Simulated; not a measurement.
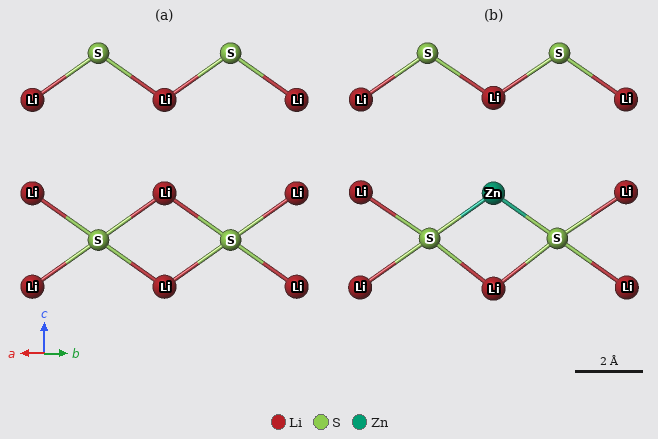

Left: perfect Li$_{2}$S. Right: the same region with one point defect, after relaxing the atoms in a supercell of 96 sites. A ball-and-stick model of the atoms within 5.4 Å of one point, in a slice 3.4 Å thick across the line of sight, seen along [110].

The calculation used DFT, PBEsol, PAW, plane waves. (plane-wave cutoff 420 eV; k-point mesh 1 × 1 × 1; mesh shifted by (0.25, 0.25, 0.25); no spin polarisation) Fermi-Dirac smearing of 0.01 eV. A uniform background neutralises the charged cell. The axes drawn are those of the host's conventional cell.

> What kind of defect was made?

A lithium atom is replaced by zinc.

The charge state of the cell is +1.

> What does the relaxation do around it?

In the host the Li atom has 4 S at 2.45 Å, 6 Li at 2.83 Å; the Zn atom ends with 4 S at 2.37 Å. Of the host's atoms, a sulfur atom moves furthest from its site, by 0.08 Å.

Limits of the set-up: the cell is charged, on a uniform background, and energies carry no finite-size correction.

Time and hardware: a run of the calculation behind this (96 atoms in its input, 3 SCF iterations) took 3.1 s (wall time) on one NVIDIA GB200 GPU, with 8 threads of Arm Neoverse V2. The machine was shared with other jobs. The program was a development build.
